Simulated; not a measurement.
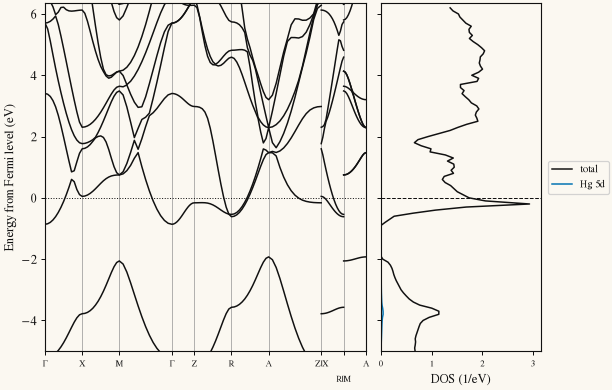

Band structure and density of states. Energies are counted from the Fermi level. The partial curves are projected on Löwdin-orthogonalised atomic shells; they sum to less than the total at higher energies, where shells without a projector contribute.

> What lattice type does the k path imply?

A primitive tetragonal lattice: the path Γ–X–M–Γ–Z–R–A–Z|X–R|M–A runs through the special points of its Brillouin zone.

Structure: NaHgH$_{2}$, space group P4/mmm, 4 atoms in the cell; a = 3.70 Å, b = 3.70 Å, c = 6.14 Å, α = 90.00°, β = 90.00°, γ = 90.00°.

Method: DFT PBE, scalar-relativistic, plane waves, PAW, no spin polarisation, 12×12×8 k mesh, Gaussian smearing of 0.1 eV.

> Metal, semiconductor or insulator?

A metal: 2 bands cross the Fermi level along this path.

> What is the density of states at the Fermi level?

The density of states at the Fermi level is about 2 per eV and cell (mean within 0.25 eV), or 0.49 per atom.

> Which levels at Z lie nearest to the Fermi level?

At Z the nearest levels lie 0.16 eV below and 2.98 eV above the Fermi level.

The structure is an invented one, so it need not be a known or stable phase. Spin-orbit coupling is left out, which matters for Hg.

Cost: the PBE single point behind this (4 atoms in its input) needed 71 s of wall time on one thread of AMD EPYC 7R43 (Zen 3), with a peak memory of 0.63 GiB. The command was `dft run input.yaml --threads 1 --pin off --max-ram 2048MiB --backend cpu --events-out ev --progress --plain --runs-dir out`. The host was shared, so the time is rough. The program was a development build.
